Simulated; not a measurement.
Atomic astatine (At) in the configuration [Xe] 4f14 5d10 6s2 6p3 7p2 (high spin). The calculation used the in-house radial solver at this level: scalar-relativistic Kohn-Sham, PBEsol, spin-polarised, spherical densities, point nucleus.

Wanted: the screened charge −r V(r) of the Kohn-Sham potential of spin up.

Close to the nucleus it reaches 84.7, near the nuclear charge 85. It falls through 42.5, midway between the nuclear and the ionic charge, at r = 0.15 bohr, and stands at 0.08 at the end of the plot (r = 21 bohr); the net charge is 0. The exact potential would level off one unit above the net charge.

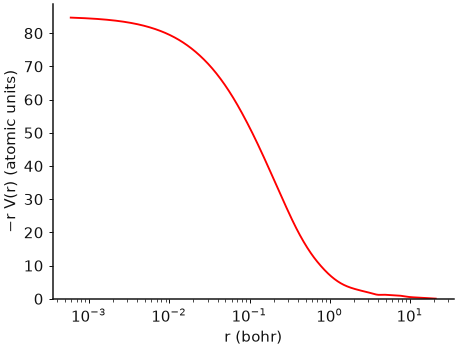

The run behind this took 0.38 s of wall time on one thread (processor not recorded).
